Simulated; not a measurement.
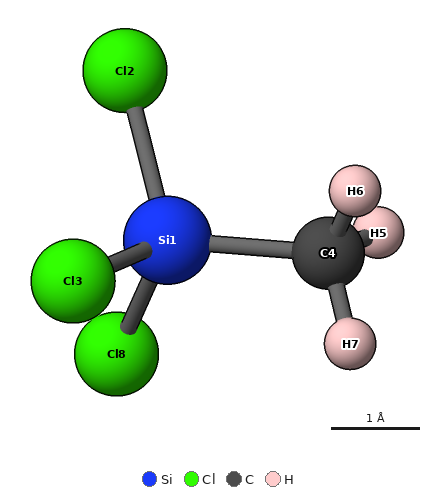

Fig. 1: The starting structure (ball-and-stick view, seen at a tilt; atoms are numbered from 1 in the order of the input). Bond lengths as drawn: Cl–Si 2.07 Å, C–H 1.11 Å and C–Si 1.86 Å.

## Molecular dynamics of CH3Cl3Si (part 1 of 5)

CH3Cl3Si, computed with RKS PBE/def2-SVP.

One setting was made poor on purpose. It belongs to a series of runs on one base structure; here: dynamics from the start. Figures and captions count atoms from 1; the log counts them from 0 in places.

**Input**
```yaml
crystal:
  periodic: [false, false, false]
  atoms:
    - { symbol: Si, position_ang: [-0.002697, 0.005245, -0.001748] }
    - { symbol: Cl, position_ang: [-0.21288, -0.167438, 2.051083] }
    - { symbol: Cl, position_ang: [2.017681, 0.100845, -0.445584] }
    - { symbol: C, position_ang: [-0.880264, 1.5252, -0.622375] }
    - { symbol: H, position_ang: [-1.962763, 1.458505, -0.39457] }
    - { symbol: H, position_ang: [-0.465764, 2.429283, -0.133516] }
    - { symbol: H, position_ang: [-0.7494, 1.618273, -1.718905] }
    - { symbol: Cl, position_ang: [-0.785514, -1.696713, -0.884186] }
basis:
  gaussian: { orbitals: def2-SVP }
hamiltonian:
  xc: pbe
md:
  timestep: 0.5
  n_steps: 166
  ensemble: nvt_langevin
  temperature: 700.0
  initial_velocities: maxwell_boltzmann
  seed: 746584
  friction: 0.5
```

Command:
```bash
dft run input.yaml --threads 4 --pin off --max-ram 5120MiB --backend cpu --events-out ev --progress --plain --runs-dir out
```

**Log**
```
Engine: dft, aarch64-unknown-linux-gnu
Functional definition: PBE
  parameter kappa = 0.804
  parameter beta = 0.06672455060314922
  exchange = pbe_x(kappa = kappa, mu = beta*pi^2/3)
  correlation = pbe_c(beta = beta)
1113 factors; their error is unknown
mean field evaluation 1: about -46493.6202 eV, gradient 5.2e1 eV
mean field evaluation 2: about -46484.6900 eV, gradient 7.1e1 eV
mean field evaluation 4: about -46500.1167 eV, gradient 4.0e0 eV
mean field evaluation 8: about -46500.1562 eV, gradient 1.2e-1 eV
mean field evaluation 16: about -46500.0806 eV, gradient 8.8e-5 eV
mean field -46500.08059003 eV, -1708.8464427971 hartree, gradient 1.9e-5 eV, S^2 0.000000; 0 other end points of the search recorded, 0 dependent functions left out
the calculation of the forces begins
reference -46500.08062127 eV, -1708.8464439449 hartree; 37, 37 occupied and 64, 64 virtual orbitals, 1113 factors
md step     0: t =     0.00 fs  T =   612.5 K  F+E_penalty+E_count = -46500.08059003 eV  E_kin = 0.633374 eV  (27 SCF iters)
these checks for a lower state are left out or cut short: starts, cluster_reference, orbital_swaps, neighbouring_geometries, increment
1113 factors; their error is unknown
mean field -46500.06588841 eV, -1708.8459025225 hartree, gradient 1.0e-5 eV, S^2 0.000000; 0 other end points of the search recorded, 0 dependent functions left out
the calculation of the forces begins
reference -46500.06591969 eV, -1708.8459036721 hartree; 37, 37 occupied and 64, 64 virtual orbitals, 1113 factors
md step     1: t =     0.50 fs  T =   521.5 K  F+E_penalty+E_count = -46500.06588841 eV  E_kin = 0.539269 eV  (28 SCF iters)
[... from here on the SCF iterations and repeated set-up lines of each step are left out, up to the last step ...]
md step     2: t =     1.00 fs  T =   576.4 K  F+E_penalty+E_count = -46500.02824536 eV  E_kin = 0.596064 eV  (28 SCF iters)
md step     3: t =     1.50 fs  T =   605.6 K  F+E_penalty+E_count = -46499.97888573 eV  E_kin = 0.626212 eV  (28 SCF iters)
md step     4: t =     2.00 fs  T =   418.3 K  F+E_penalty+E_count = -46499.94720176 eV  E_kin = 0.432566 eV  (28 SCF iters)
md step     5: t =     2.50 fs  T =   312.7 K  F+E_penalty+E_count = -46499.94571611 eV  E_kin = 0.323341 eV  (29 SCF iters)
md step     6: t =     3.00 fs  T =   351.4 K  F+E_penalty+E_count = -46499.94682415 eV  E_kin = 0.363350 eV  (28 SCF iters)
md step     7: t =     3.50 fs  T =   446.9 K  F+E_penalty+E_count = -46499.92593736 eV  E_kin = 0.462137 eV  (28 SCF iters)
md step     8: t =     4.00 fs  T =   705.0 K  F+E_penalty+E_count = -46499.89848441 eV  E_kin = 0.728976 eV  (28 SCF iters)
md step     9: t =     4.50 fs  T =   490.9 K  F+E_penalty+E_count = -46499.88780187 eV  E_kin = 0.507677 eV  (28 SCF iters)
md step    10: t =     5.00 fs  T =   805.8 K  F+E_penalty+E_count = -46499.90699913 eV  E_kin = 0.833297 eV  (28 SCF iters)
md step    11: t =     5.50 fs  T =   786.8 K  F+E_penalty+E_count = -46499.94690051 eV  E_kin = 0.813622 eV  (28 SCF iters)
md step    12: t =     6.00 fs  T =   590.5 K  F+E_penalty+E_count = -46499.96298557 eV  E_kin = 0.610581 eV  (28 SCF iters)
md step    13: t =     6.50 fs  T =   595.2 K  F+E_penalty+E_count = -46499.95035049 eV  E_kin = 0.615487 eV  (28 SCF iters)
md step    14: t =     7.00 fs  T =   628.4 K  F+E_penalty+E_count = -46499.92177931 eV  E_kin = 0.649835 eV  (28 SCF iters)
md step    15: t =     7.50 fs  T =   589.9 K  F+E_penalty+E_count = -46499.88468616 eV  E_kin = 0.609996 eV  (28 SCF iters)
md step    16: t =     8.00 fs  T =   724.7 K  F+E_penalty+E_count = -46499.86662574 eV  E_kin = 0.749390 eV  (28 SCF iters)
md step    17: t =     8.50 fs  T =   642.2 K  F+E_penalty+E_count = -46499.86992281 eV  E_kin = 0.664121 eV  (28 SCF iters)
md step    18: t =     9.00 fs  T =   585.2 K  F+E_penalty+E_count = -46499.86375310 eV  E_kin = 0.605132 eV  (29 SCF iters)
md step    19: t =     9.50 fs  T =   380.3 K  F+E_penalty+E_count = -46499.85492531 eV  E_kin = 0.393246 eV  (27 SCF iters)
md step    20: t =    10.00 fs  T =   431.7 K  F+E_penalty+E_count = -46499.84847748 eV  E_kin = 0.446396 eV  (29 SCF iters)
md step    21: t =    10.50 fs  T =   402.3 K  F+E_penalty+E_count = -46499.84064103 eV  E_kin = 0.416004 eV  (29 SCF iters)
md step    22: t =    11.00 fs  T =   360.1 K  F+E_penalty+E_count = -46499.83514407 eV  E_kin = 0.372386 eV  (29 SCF iters)
md step    23: t =    11.50 fs  T =   367.0 K  F+E_penalty+E_count = -46499.82179800 eV  E_kin = 0.379506 eV  (29 SCF iters)
md step    24: t =    12.00 fs  T =   533.6 K  F+E_penalty+E_count = -46499.81023643 eV  E_kin = 0.551819 eV  (29 SCF iters)
md step    25: t =    12.50 fs  T =   960.2 K  F+E_penalty+E_count = -46499.80240458 eV  E_kin = 0.992876 eV  (28 SCF iters)
md step    26: t =    13.00 fs  T =   938.7 K  F+E_penalty+E_count = -46499.79691181 eV  E_kin = 0.970733 eV  (28 SCF iters)
md step    27: t =    13.50 fs  T =   693.4 K  F+E_penalty+E_count = -46499.77999893 eV  E_kin = 0.717009 eV  (29 SCF iters)
md step    28: t =    14.00 fs  T =   733.2 K  F+E_penalty+E_count = -46499.76864780 eV  E_kin = 0.758196 eV  (29 SCF iters)
md step    29: t =    14.50 fs  T =  1037.5 K  F+E_penalty+E_count = -46499.77092490 eV  E_kin = 1.072813 eV  (28 SCF iters)
md step    30: t =    15.00 fs  T =   740.8 K  F+E_penalty+E_count = -46499.77527651 eV  E_kin = 0.766065 eV  (28 SCF iters)
md step    31: t =    15.50 fs  T =   520.8 K  F+E_penalty+E_count = -46499.77634424 eV  E_kin = 0.538594 eV  (28 SCF iters)
md step    32: t =    16.00 fs  T =   552.8 K  F+E_penalty+E_count = -46499.77755357 eV  E_kin = 0.571660 eV  (28 SCF iters)
md step    33: t =    16.50 fs  T =   524.0 K  F+E_penalty+E_count = -46499.77878439 eV  E_kin = 0.541836 eV  (28 SCF iters)
md step    34: t =    17.00 fs  T =   709.1 K  F+E_penalty+E_count = -46499.77893933 eV  E_kin = 0.733258 eV  (28 SCF iters)
md step    35: t =    17.50 fs  T =   419.6 K  F+E_penalty+E_count = -46499.77568556 eV  E_kin = 0.433879 eV  (28 SCF iters)
md step    36: t =    18.00 fs  T =   519.4 K  F+E_penalty+E_count = -46499.77637029 eV  E_kin = 0.537083 eV  (28 SCF iters)
md step    37: t =    18.50 fs  T =   418.8 K  F+E_penalty+E_count = -46499.77229223 eV  E_kin = 0.433065 eV  (28 SCF iters)
md step    38: t =    19.00 fs  T =   493.2 K  F+E_penalty+E_count = -46499.77636783 eV  E_kin = 0.509974 eV  (28 SCF iters)
md step    39: t =    19.50 fs  T =   864.2 K  F+E_penalty+E_count = -46499.79132112 eV  E_kin = 0.893613 eV  (28 SCF iters)
md step    40: t =    20.00 fs  T =   755.0 K  F+E_penalty+E_count = -46499.80582234 eV  E_kin = 0.780782 eV  (28 SCF iters)
md step    41: t =    20.50 fs  T =   721.9 K  F+E_penalty+E_count = -46499.82060316 eV  E_kin = 0.746501 eV  (28 SCF iters)
md step    42: t =    21.00 fs  T =   537.0 K  F+E_penalty+E_count = -46499.83990019 eV  E_kin = 0.555306 eV  (28 SCF iters)
md step    43: t =    21.50 fs  T =   735.3 K  F+E_penalty+E_count = -46499.84980855 eV  E_kin = 0.760368 eV  (28 SCF iters)
md step    44: t =    22.00 fs  T =   713.2 K  F+E_penalty+E_count = -46499.84043380 eV  E_kin = 0.737540 eV  (28 SCF iters)
md step    45: t =    22.50 fs  T =   620.0 K  F+E_penalty+E_count = -46499.82491975 eV  E_kin = 0.641178 eV  (28 SCF iters)
md step    46: t =    23.00 fs  T =   450.2 K  F+E_penalty+E_count = -46499.79923012 eV  E_kin = 0.465588 eV  (29 SCF iters)
md step    47: t =    23.50 fs  T =   569.8 K  F+E_penalty+E_count = -46499.76954360 eV  E_kin = 0.589209 eV  (28 SCF iters)
md step    48: t =    24.00 fs  T =   582.2 K  F+E_penalty+E_count = -46499.72477050 eV  E_kin = 0.602078 eV  (28 SCF iters)
md step    49: t =    24.50 fs  T =   754.0 K  F+E_penalty+E_count = -46499.70893774 eV  E_kin = 0.779677 eV  (28 SCF iters)
md step    50: t =    25.00 fs  T =   909.3 K  F+E_penalty+E_count = -46499.73842496 eV  E_kin = 0.940270 eV  (28 SCF iters)
md step    51: t =    25.50 fs  T =   688.9 K  F+E_penalty+E_count = -46499.78352758 eV  E_kin = 0.712364 eV  (28 SCF iters)
md step    52: t =    26.00 fs  T =   394.2 K  F+E_penalty+E_count = -46499.81599708 eV  E_kin = 0.407587 eV  (28 SCF iters)
md step    53: t =    26.50 fs  T =   458.0 K  F+E_penalty+E_count = -46499.83169980 eV  E_kin = 0.473600 eV  (28 SCF iters)
md step    54: t =    27.00 fs  T =   352.0 K  F+E_penalty+E_count = -46499.83664409 eV  E_kin = 0.364017 eV  (28 SCF iters)
md step    55: t =    27.50 fs  T =   437.9 K  F+E_penalty+E_count = -46499.82963796 eV  E_kin = 0.452875 eV  (29 SCF iters)
md step    56: t =    28.00 fs  T =   491.5 K  F+E_penalty+E_count = -46499.82211503 eV  E_kin = 0.508292 eV  (28 SCF iters)
md step    57: t =    28.50 fs  T =   351.8 K  F+E_penalty+E_count = -46499.81048401 eV  E_kin = 0.363771 eV  (28 SCF iters)
md step    58: t =    29.00 fs  T =   555.1 K  F+E_penalty+E_count = -46499.78767051 eV  E_kin = 0.573996 eV  (28 SCF iters)
md step    59: t =    29.50 fs  T =   526.4 K  F+E_penalty+E_count = -46499.77297703 eV  E_kin = 0.544296 eV  (28 SCF iters)
md step    60: t =    30.00 fs  T =   667.5 K  F+E_penalty+E_count = -46499.76975512 eV  E_kin = 0.690297 eV  (29 SCF iters)
md step    61: t =    30.50 fs  T =   640.2 K  F+E_penalty+E_count = -46499.76791469 eV  E_kin = 0.662051 eV  (29 SCF iters)
md step    62: t =    31.00 fs  T =   507.9 K  F+E_penalty+E_count = -46499.77730135 eV  E_kin = 0.525220 eV  (29 SCF iters)
md step    63: t =    31.50 fs  T =   499.7 K  F+E_penalty+E_count = -46499.79777044 eV  E_kin = 0.516763 eV  (29 SCF iters)
md step    64: t =    32.00 fs  T =   581.4 K  F+E_penalty+E_count = -46499.81646437 eV  E_kin = 0.601179 eV  (28 SCF iters)
md step    65: t =    32.50 fs  T =   866.5 K  F+E_penalty+E_count = -46499.81401939 eV  E_kin = 0.895987 eV  (28 SCF iters)
md step    66: t =    33.00 fs  T =  1048.4 K  F+E_penalty+E_count = -46499.77724918 eV  E_kin = 1.084177 eV  (28 SCF iters)
md step    67: t =    33.50 fs  T =   681.4 K  F+E_penalty+E_count = -46499.71931146 eV  E_kin = 0.704575 eV  (28 SCF iters)
md step    68: t =    34.00 fs  T =   838.5 K  F+E_penalty+E_count = -46499.67101747 eV  E_kin = 0.867099 eV  (28 SCF iters)
md step    69: t =    34.50 fs  T =   663.0 K  F+E_penalty+E_count = -46499.62495161 eV  E_kin = 0.685626 eV  (28 SCF iters)
md step    70: t =    35.00 fs  T =   663.2 K  F+E_penalty+E_count = -46499.56211346 eV  E_kin = 0.685795 eV  (28 SCF iters)
md step    71: t =    35.50 fs  T =   663.5 K  F+E_penalty+E_count = -46499.50166359 eV  E_kin = 0.686142 eV  (29 SCF iters)
md step    72: t =    36.00 fs  T =   675.4 K  F+E_penalty+E_count = -46499.46649146 eV  E_kin = 0.698421 eV  (28 SCF iters)
md step    73: t =    36.50 fs  T =   900.0 K  F+E_penalty+E_count = -46499.48263776 eV  E_kin = 0.930664 eV  (28 SCF iters)
md step    74: t =    37.00 fs  T =   933.4 K  F+E_penalty+E_count = -46499.57083323 eV  E_kin = 0.965165 eV  (28 SCF iters)
md step    75: t =    37.50 fs  T =  1420.6 K  F+E_penalty+E_count = -46499.68400577 eV  E_kin = 1.468968 eV  (28 SCF iters)
md step    76: t =    38.00 fs  T =  1502.8 K  F+E_penalty+E_count = -46499.75749149 eV  E_kin = 1.553999 eV  (28 SCF iters)
md step    77: t =    38.50 fs  T =   658.8 K  F+E_penalty+E_count = -46499.77527341 eV  E_kin = 0.681303 eV  (28 SCF iters)
md step    78: t =    39.00 fs  T =   998.3 K  F+E_penalty+E_count = -46499.77669693 eV  E_kin = 1.032372 eV  (28 SCF iters)
md step    79: t =    39.50 fs  T =  1095.2 K  F+E_penalty+E_count = -46499.80213702 eV  E_kin = 1.132501 eV  (28 SCF iters)
md step    80: t =    40.00 fs  T =   762.7 K  F+E_penalty+E_count = -46499.84164926 eV  E_kin = 0.788665 eV  (28 SCF iters)
md step    81: t =    40.50 fs  T =  1085.7 K  F+E_penalty+E_count = -46499.88545778 eV  E_kin = 1.122746 eV  (28 SCF iters)
md step    82: t =    41.00 fs  T =   817.4 K  F+E_penalty+E_count = -46499.92100942 eV  E_kin = 0.845246 eV  (28 SCF iters)
md step    83: t =    41.50 fs  T =   569.3 K  F+E_penalty+E_count = -46499.93044234 eV  E_kin = 0.588698 eV  (28 SCF iters)
md step    84: t =    42.00 fs  T =   496.6 K  F+E_penalty+E_count = -46499.92122741 eV  E_kin = 0.513515 eV  (28 SCF iters)
md step    85: t =    42.50 fs  T =   610.4 K  F+E_penalty+E_count = -46499.90717220 eV  E_kin = 0.631177 eV  (28 SCF iters)
md step    86: t =    43.00 fs  T =   517.2 K  F+E_penalty+E_count = -46499.88307144 eV  E_kin = 0.534877 eV  (28 SCF iters)
md step    87: t =    43.50 fs  T =   513.9 K  F+E_penalty+E_count = -46499.83952484 eV  E_kin = 0.531388 eV  (28 SCF iters)
md step    88: t =    44.00 fs  T =   499.6 K  F+E_penalty+E_count = -46499.80501453 eV  E_kin = 0.516671 eV  (28 SCF iters)
md step    89: t =    44.50 fs  T =   469.0 K  F+E_penalty+E_count = -46499.78146490 eV  E_kin = 0.484991 eV  (28 SCF iters)
md step    90: t =    45.00 fs  T =   422.0 K  F+E_penalty+E_count = -46499.75797315 eV  E_kin = 0.436375 eV  (28 SCF iters)
md step    91: t =    45.50 fs  T =   472.2 K  F+E_penalty+E_count = -46499.73480287 eV  E_kin = 0.488263 eV  (28 SCF iters)
md step    92: t =    46.00 fs  T =   430.6 K  F+E_penalty+E_count = -46499.70755920 eV  E_kin = 0.445237 eV  (28 SCF iters)
md step    93: t =    46.50 fs  T =   493.9 K  F+E_penalty+E_count = -46499.69788694 eV  E_kin = 0.510687 eV  (28 SCF iters)
md step    94: t =    47.00 fs  T =   841.5 K  F+E_penalty+E_count = -46499.68813300 eV  E_kin = 0.870174 eV  (28 SCF iters)
md step    95: t =    47.50 fs  T =  1066.0 K  F+E_penalty+E_count = -46499.63178327 eV  E_kin = 1.102368 eV  (28 SCF iters)
md step    96: t =    48.00 fs  T =   625.6 K  F+E_penalty+E_count = -46499.55112245 eV  E_kin = 0.646875 eV  (28 SCF iters)
md step    97: t =    48.50 fs  T =   439.8 K  F+E_penalty+E_count = -46499.48699317 eV  E_kin = 0.454838 eV  (28 SCF iters)
md step    98: t =    49.00 fs  T =   783.8 K  F+E_penalty+E_count = -46499.45742843 eV  E_kin = 0.810493 eV  (29 SCF iters)
md step    99: t =    49.50 fs  T =   924.5 K  F+E_penalty+E_count = -46499.51774083 eV  E_kin = 0.955960 eV  (28 SCF iters)
md step   100: t =    50.00 fs  T =   892.4 K  F+E_penalty+E_count = -46499.64456727 eV  E_kin = 0.922805 eV  (28 SCF iters)
md step   101: t =    50.50 fs  T =  1075.7 K  F+E_penalty+E_count = -46499.76865019 eV  E_kin = 1.112356 eV  (28 SCF iters)
md step   102: t =    51.00 fs  T =  1044.3 K  F+E_penalty+E_count = -46499.82914218 eV  E_kin = 1.079933 eV  (28 SCF iters)
md step   103: t =    51.50 fs  T =  1026.8 K  F+E_penalty+E_count = -46499.84024227 eV  E_kin = 1.061769 eV  (28 SCF iters)
md step   104: t =    52.00 fs  T =   839.5 K  F+E_penalty+E_count = -46499.84768382 eV  E_kin = 0.868095 eV  (28 SCF iters)
md step   105: t =    52.50 fs  T =   995.0 K  F+E_penalty+E_count = -46499.85516863 eV  E_kin = 1.028955 eV  (28 SCF iters)
md step   106: t =    53.00 fs  T =   602.9 K  F+E_penalty+E_count = -46499.84507682 eV  E_kin = 0.623456 eV  (28 SCF iters)
md step   107: t =    53.50 fs  T =   598.9 K  F+E_penalty+E_count = -46499.81636941 eV  E_kin = 0.619266 eV  (28 SCF iters)
md step   108: t =    54.00 fs  T =  1159.5 K  F+E_penalty+E_count = -46499.79155514 eV  E_kin = 1.199007 eV  (28 SCF iters)
md step   109: t =    54.50 fs  T =  1074.4 K  F+E_penalty+E_count = -46499.76237297 eV  E_kin = 1.111054 eV  (28 SCF iters)
md step   110: t =    55.00 fs  T =   648.5 K  F+E_penalty+E_count = -46499.74685262 eV  E_kin = 0.670583 eV  (28 SCF iters)
md step   111: t =    55.50 fs  T =   628.2 K  F+E_penalty+E_count = -46499.75265985 eV  E_kin = 0.649605 eV  (28 SCF iters)
md step   112: t =    56.00 fs  T =   405.3 K  F+E_penalty+E_count = -46499.73179690 eV  E_kin = 0.419077 eV  (28 SCF iters)
md step   113: t =    56.50 fs  T =   378.8 K  F+E_penalty+E_count = -46499.70869961 eV  E_kin = 0.391701 eV  (28 SCF iters)
md step   114: t =    57.00 fs  T =   738.7 K  F+E_penalty+E_count = -46499.71440677 eV  E_kin = 0.763832 eV  (28 SCF iters)
md step   115: t =    57.50 fs  T =   770.4 K  F+E_penalty+E_count = -46499.72613692 eV  E_kin = 0.796679 eV  (28 SCF iters)
md step   116: t =    58.00 fs  T =   629.7 K  F+E_penalty+E_count = -46499.71966244 eV  E_kin = 0.651111 eV  (28 SCF iters)
md step   117: t =    58.50 fs  T =   645.1 K  F+E_penalty+E_count = -46499.67656213 eV  E_kin = 0.667040 eV  (28 SCF iters)
md step   118: t =    59.00 fs  T =   902.9 K  F+E_penalty+E_count = -46499.60261259 eV  E_kin = 0.933702 eV  (28 SCF iters)
md step   119: t =    59.50 fs  T =   906.5 K  F+E_penalty+E_count = -46499.52781986 eV  E_kin = 0.937374 eV  (28 SCF iters)
md step   120: t =    60.00 fs  T =   826.4 K  F+E_penalty+E_count = -46499.47366098 eV  E_kin = 0.854598 eV  (28 SCF iters)
md step   121: t =    60.50 fs  T =   910.3 K  F+E_penalty+E_count = -46499.44710294 eV  E_kin = 0.941305 eV  (28 SCF iters)
md step   122: t =    61.00 fs  T =   751.0 K  F+E_penalty+E_count = -46499.43812142 eV  E_kin = 0.776581 eV  (28 SCF iters)
md step   123: t =    61.50 fs  T =   787.2 K  F+E_penalty+E_count = -46499.43212269 eV  E_kin = 0.814000 eV  (28 SCF iters)
md step   124: t =    62.00 fs  T =  1002.2 K  F+E_penalty+E_count = -46499.46687410 eV  E_kin = 1.036305 eV  (28 SCF iters)
md step   125: t =    62.50 fs  T =  1263.7 K  F+E_penalty+E_count = -46499.53396493 eV  E_kin = 1.306717 eV  (28 SCF iters)
md step   126: t =    63.00 fs  T =   627.8 K  F+E_penalty+E_count = -46499.58397804 eV  E_kin = 0.649226 eV  (28 SCF iters)
md step   127: t =    63.50 fs  T =   916.7 K  F+E_penalty+E_count = -46499.61888941 eV  E_kin = 0.947971 eV  (28 SCF iters)
md step   128: t =    64.00 fs  T =   811.3 K  F+E_penalty+E_count = -46499.66539784 eV  E_kin = 0.838935 eV  (28 SCF iters)
md step   129: t =    64.50 fs  T =   790.7 K  F+E_penalty+E_count = -46499.70863038 eV  E_kin = 0.817668 eV  (28 SCF iters)
md step   130: t =    65.00 fs  T =   843.2 K  F+E_penalty+E_count = -46499.73561527 eV  E_kin = 0.871896 eV  (28 SCF iters)
md step   131: t =    65.50 fs  T =   809.7 K  F+E_penalty+E_count = -46499.74457090 eV  E_kin = 0.837278 eV  (28 SCF iters)
md step   132: t =    66.00 fs  T =   659.5 K  F+E_penalty+E_count = -46499.75328506 eV  E_kin = 0.682024 eV  (28 SCF iters)
md step   133: t =    66.50 fs  T =   545.3 K  F+E_penalty+E_count = -46499.76981883 eV  E_kin = 0.563913 eV  (28 SCF iters)
md step   134: t =    67.00 fs  T =   649.4 K  F+E_penalty+E_count = -46499.78312503 eV  E_kin = 0.671505 eV  (28 SCF iters)
md step   135: t =    67.50 fs  T =   503.3 K  F+E_penalty+E_count = -46499.78187614 eV  E_kin = 0.520402 eV  (28 SCF iters)
md step   136: t =    68.00 fs  T =   433.0 K  F+E_penalty+E_count = -46499.77144830 eV  E_kin = 0.447731 eV  (29 SCF iters)
md step   137: t =    68.50 fs  T =   514.1 K  F+E_penalty+E_count = -46499.75814551 eV  E_kin = 0.531626 eV  (29 SCF iters)
md step   138: t =    69.00 fs  T =   476.8 K  F+E_penalty+E_count = -46499.74097568 eV  E_kin = 0.493037 eV  (28 SCF iters)
md step   139: t =    69.50 fs  T =   571.0 K  F+E_penalty+E_count = -46499.74477659 eV  E_kin = 0.590502 eV  (28 SCF iters)
md step   140: t =    70.00 fs  T =   463.7 K  F+E_penalty+E_count = -46499.76371306 eV  E_kin = 0.479457 eV  (29 SCF iters)
md step   141: t =    70.50 fs  T =   646.8 K  F+E_penalty+E_count = -46499.76797799 eV  E_kin = 0.668804 eV  (28 SCF iters)
md step   142: t =    71.00 fs  T =   387.8 K  F+E_penalty+E_count = -46499.77149570 eV  E_kin = 0.401066 eV  (28 SCF iters)
md step   143: t =    71.50 fs  T =   514.0 K  F+E_penalty+E_count = -46499.79836657 eV  E_kin = 0.531479 eV  (28 SCF iters)
md step   144: t =    72.00 fs  T =   593.8 K  F+E_penalty+E_count = -46499.82703594 eV  E_kin = 0.614009 eV  (28 SCF iters)
md step   145: t =    72.50 fs  T =   815.5 K  F+E_penalty+E_count = -46499.85612622 eV  E_kin = 0.843273 eV  (28 SCF iters)
md step   146: t =    73.00 fs  T =   819.0 K  F+E_penalty+E_count = -46499.88596707 eV  E_kin = 0.846872 eV  (28 SCF iters)
md step   147: t =    73.50 fs  T =   806.4 K  F+E_penalty+E_count = -46499.90544916 eV  E_kin = 0.833921 eV  (28 SCF iters)
md step   148: t =    74.00 fs  T =   623.4 K  F+E_penalty+E_count = -46499.90904605 eV  E_kin = 0.644617 eV  (28 SCF iters)
md step   149: t =    74.50 fs  T =   829.5 K  F+E_penalty+E_count = -46499.90693177 eV  E_kin = 0.857764 eV  (28 SCF iters)
md step   150: t =    75.00 fs  T =   734.5 K  F+E_penalty+E_count = -46499.90360551 eV  E_kin = 0.759578 eV  (28 SCF iters)
md step   151: t =    75.50 fs  T =   601.1 K  F+E_penalty+E_count = -46499.89910462 eV  E_kin = 0.621634 eV  (29 SCF iters)
```

Timing: the PBE/def2-SVP dynamics run behind this (8 atoms in its input) needed 2.3 min on 4 threads of Arm Neoverse V2, with a peak memory of 0.15 GiB. The host was shared, and the program was a development build.
